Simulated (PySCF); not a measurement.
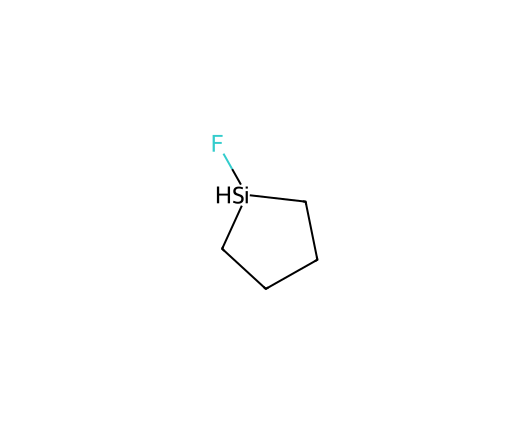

The geometry was computed by an optimisation with GFN2-xTB. No frequency run is at hand to confirm it as a minimum. Method: ωB97X-D/def2-SVPD, gas phase (PySCF 2.14.0). Excitations: vertical, linear response.

What is the mean static polarisability?

68.3 bohr³.

Estimate the HOMO energy (Kohn–Sham orbital).

−10.00 eV.

Estimate the brightest of the 8 lowest singlets.

8.95 eV.

What is the lowest vertical singlet excitation?

7.50 eV.

The geometry is semi-empirical. Around Si such bond lengths and angles can be off by a tenth of an ångström or more and by several degrees, and values that hang on the shape move with them.

Run time: the TDDFT wB97X-D/def2-SVPD run behind this (15 atoms in its input) took 32 s of wall time on one thread of Arm Neoverse V1, with a peak memory of 0.84 GiB. The host was shared, so the time is rough.
